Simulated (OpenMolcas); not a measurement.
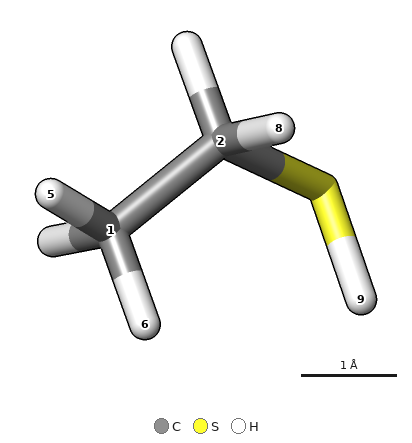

The input geometry (stick view, seen at a tilt; atoms are numbered from 1 in the order of the input). Bond lengths as drawn: C–C 1.51 Å, C–H 1.09 Å, C–S 1.81 Å and H–S 1.34 Å.

## Single-point calculation of C2H6S (part 1 of 2)

The run: single-point calculation of C2H6S. Method and program: RI-MP2/aug-cc-pVDZ, RHF (OpenMolcas 26.06).

The geometry comes from this level: PBE0-D4/def2-TZVP.

**Input**
```
>>> EXPORT MOLCAS_PRINT=2
&GATEWAY
BasLib = $CurrDir
Coord
9
angstrom
C       -0.681060       0.352580      -0.582130
C        0.639520      -0.221900      -0.114960
S        0.539160      -1.132170       1.449440
H       -1.434960      -0.430450      -0.679020
H       -0.564240       0.844440      -1.552390
H       -1.058220       1.094540       0.125580
H        1.015160      -0.960450      -0.827390
H        1.403980       0.552440      -0.028340
H        0.140660      -0.099050       2.209210
Basis = aug-cc-pVDZ
Group = NoSym
RICD
&SEWARD
&SCF
PrOrbitals = 1 1
&MBPT2
Frozen = 7
```

Hardware: 1 thread of Arm Neoverse V2, 24 GiB of memory available, shared host.

Launch command:
```bash
export MOLCAS_MEM=1860
pymolcas job.inp > job.log
```

**What the program printed**
```
--- Start Module: gateway ---

                                              &GATEWAY

                       available to each process: 1.9 GB of memory, 1 thread

 Basis Set     1 Label: C.AUG-CC-PVDZ
 Basis set is read from library:.
 basistype.tbl is not found

 Basis Set     2 Label: S.AUG-CC-PVDZ
 Basis set is read from library:.
 basistype.tbl is not found

 Basis Set     3 Label: H.AUG-CC-PVDZ
 Basis set is read from library:.
 basistype.tbl is not found

++    Symmetry information:
      ---------------------

                    Character Table for C1

                             E
                    a        1  x, y, xy, Rz, z, xz, Ry, yz, Rx, I
--

++    Basis set information:
      ----------------------

      Basis set label: C.AUG-CC-PVDZ.........

      Electronic valence basis set:
      ------------------
      Associated Effective Charge   6.000000 au
      Associated Actual Charge      6.000000 au
      Nuclear Model: Point charge

      Shell  nPrim  nBasis  Cartesian Spherical Contaminant
         s      10       4        X
         p       5       3        X
         d       2       2                 X

      Basis set label: S.AUG-CC-PVDZ.........

      Electronic valence basis set:
      ------------------
      Associated Effective Charge  16.000000 au
      Associated Actual Charge     16.000000 au
      Nuclear Model: Point charge

      Shell  nPrim  nBasis  Cartesian Spherical Contaminant
         s      13       5        X
         p       9       4        X
         d       2       2                 X

      Basis set label: H.AUG-CC-PVDZ.........

      Electronic valence basis set:
      ------------------
      Associated Effective Charge   1.000000 au
      Associated Actual Charge      1.000000 au
      Nuclear Model: Point charge

      Shell  nPrim  nBasis  Cartesian Spherical Contaminant
         s       5       3        X
         p       2       2        X
--

++    Molecular structure info:
      -------------------------

                    ************************************************
                    **** Cartesian Coordinates / bohr, angstrom ****
                    ************************************************

     Center  Label                x              y              z                     x              y              z
        1      C1              -1.287017       0.666280      -1.100066             -0.681060       0.352580      -0.582130
        2      C2               1.208518      -0.419330      -0.217243              0.639520      -0.221900      -0.114960
        3      S3               1.018865      -2.139491       2.739045              0.539160      -1.132170       1.449440
        4      H4              -2.711681      -0.813433      -1.283162             -1.434960      -0.430450      -0.679020
        5      H5              -1.066259       1.595760      -2.933592             -0.564240       0.844440      -1.552390
        6      H6              -1.999746       2.068381       0.237312             -1.058220       1.094540       0.125580
        7      H7               1.918374      -1.814987      -1.563540              1.015160      -0.960450      -0.827390
        8      H8               2.653138       1.043960      -0.053555              1.403980       0.552440      -0.028340
        9      H9               0.265809      -0.187177       4.174802              0.140660      -0.099050       2.209210

                    ***************************************
                    *    InterNuclear Distances / bohr    *
                    ***************************************

               1 C1            2 C2            3 S3            4 H4            5 H5            6 H6
    1 C1       0.000000
    2 C2       2.861052        0.000000
    3 S3       5.284715        3.425574        0.000000
    4 H4       2.062218        4.081600        5.643895        0.000000
    5 H5       2.067483        4.075997        7.104833        3.351946        0.000000
    6 H6       2.064570        4.085129        5.751249        3.335197        3.339072        0.000000
    7 H7       4.079954        2.065012        4.407568        4.745434        4.734794        5.803041
    8 H8       4.094221        2.062751        4.539143        5.808883        4.736350        4.773193
    9 H9       5.564521        4.498072        2.537720        6.248761        7.448660        5.071894

               7 H7            8 H8            9 H9
    7 H7       0.000000
    8 H8       3.315647        0.000000
    9 H9       6.189452        5.009395        0.000000

                    *******************************************
                    *    InterNuclear Distances / angstrom    *
                    *******************************************

               1 C1            2 C2            3 S3            4 H4            5 H5            6 H6
    1 C1       0.000000
    2 C2       1.514004        0.000000
    3 S3       2.796551        1.812736        0.000000
    4 H4       1.091279        2.159890        2.986621        0.000000
    5 H5       1.094065        2.156925        3.759716        1.773774        0.000000
    6 H6       1.092524        2.161757        3.043430        1.764910        1.766961        0.000000
    7 H7       2.159019        1.092757        2.332385        2.511175        2.505545        3.070837
    8 H8       2.166569        1.091561        2.402011        3.073929        2.506368        2.525865
    9 H9       2.944618        2.380277        1.342903        3.306702        3.941661        2.683931

               7 H7            8 H8            9 H9
    7 H7       0.000000
    8 H8       1.754565        0.000000
    9 H9       3.275317        2.650858        0.000000

                    **************************************
                    *    Valence Bond Angles / degree    *
                    **************************************
                          Atom centers                 Phi
                      2 C2       1 C1       4 H4       110.96
                      2 C2       1 C1       5 H5       110.55
                      2 C2       1 C1       6 H6       111.03
                      4 H4       1 C1       5 H5       108.52
                      4 H4       1 C1       6 H6       107.84
                      5 H5       1 C1       6 H6       107.82
                      1 C1       2 C2       7 H7       110.80
                      1 C1       2 C2       8 H8       111.48
                      7 H7       2 C2       8 H8       106.88

           ***************************************************************
           *              Valence Dihedral Angles / degree               *
           ***************************************************************
                    Atom centers                       Phi1     Phi2     Theta
           4 H4       1 C1       2 C2       7 H7        110.96   110.80    60.31
           4 H4       1 C1       2 C2       8 H8        110.96   111.48   179.22
           5 H5       1 C1       2 C2       7 H7        110.55   110.80   -60.15
           5 H5       1 C1       2 C2       8 H8        110.55   111.48    58.76
           6 H6       1 C1       2 C2       7 H7        111.03   110.80  -179.77
           6 H6       1 C1       2 C2       8 H8        111.03   111.48   -60.87
--

            Nuclear Potential Energy            107.63168102 au

--- Stop Module: gateway /rc=_RC_ALL_IS_WELL_ ---

--- Start Module: seward ---

                                              &SEWARD

                       available to each process: 1.9 GB of memory, 1 thread

               SEWARD will generate:
                  Multipole Moment integrals up to order  2
                  Kinetic Energy integrals
                  Nuclear Attraction integrals (point charge)
                  One-Electron Hamiltonian integrals
                  Velocity integrals
                  Orbital angular momentum around (  0.4948  -1.0244   1.1340 )
                  Velocity quadrupole around (  0.4948  -1.0244   1.1340 )
                  RI decomposed two-electron repulsion integrals stored Cholesky style
                   - acCD auxiliary basis
                   - CD Threshold:   1.00E-04

                   Integrals are discarded if absolute value <: 1.00E-14
                   Integral cutoff threshold is set to       <: 1.00E-16

            Nuclear Potential Energy            107.63168102 au

      Basis set specifications :
      Symmetry species         a
      Basis functions          127

--- Stop Module: seward /rc=_RC_ALL_IS_WELL_ ---
--- Module seward spent 1 second ---

--- Start Module: scf ---

                                                &SCF

                       available to each process: 1.9 GB of memory, 1 thread

++    Input section:
      --------------

      Header of the integral files:

      Cartesian coordinates in angstrom:
      -----------------------------------------------------
      No.  Label        X            Y            Z
      -----------------------------------------------------
       1   C1        -0.68106000   0.35258000  -0.58213000
       2   C2         0.63952000  -0.22190000  -0.11496000
       3   S3         0.53916000  -1.13217000   1.44944000
       4   H4        -1.43496000  -0.43045000  -0.67902000
       5   H5        -0.56424000   0.84444000  -1.55239000
       6   H6        -1.05822000   1.09454000   0.12558000
       7   H7         1.01516000  -0.96045000  -0.82739000
       8   H8         1.40398000   0.55244000  -0.02834000
       9   H9         0.14066000  -0.09905000   2.20921000
      -----------------------------------------------------
      Nuclear repulsion energy =  107.63168102
--

++    Orbital specifications:
      -----------------------

      Symmetry species               1
                                     a
      Frozen orbitals                0
      Occupied orbitals             17
      Secondary orbitals           110
      Deleted orbitals               0
      Total number of orbitals     127
      Number of basis functions    127
--

      Molecular charge                           0.000

++    Optimization specifications:
      ----------------------------

      SCF Algorithm: LK-RI/DF
      LK screening threshold:                     4.50E-02
      Local-Exchange (LK) algorithm.
       - the density matrix is decomposed
      The actual AO density is used
      Number of density matrices in core                 5
      Maximum number of NDDO SCF iterations            400
      Maximum number of HF SCF iterations              400
      Threshold for SCF energy change             1.00E-09
      Threshold for density matrix                1.00E-04
      Threshold for Fock matrix                   1.50E-04
      Threshold for linear dependence             1.00E-09
      Threshold at which DIIS is turned on        1.50E-01
      Maximum depth in the DIIS procedure                5
      Maximum depth in the BFGS Hessian update          30
      Threshold at which QNR/C2DIIS is turned on  7.50E-02
      Threshold for Norm(delta) (QNR/C2DIIS)      1.00E-03
      All orbitals punched on: SCFORB
--

      Input vectors read from INPORB
      Orbital file label: *Guess orbitals

++ Convergence information
                                   SCF        iterations: Energy and convergence statistics
```

Run time: the OpenMolcas run behind this (9 atoms in its input) needed 5.1 s on one thread of Arm Neoverse V2. The machine was shared with other jobs, which can slow a run.
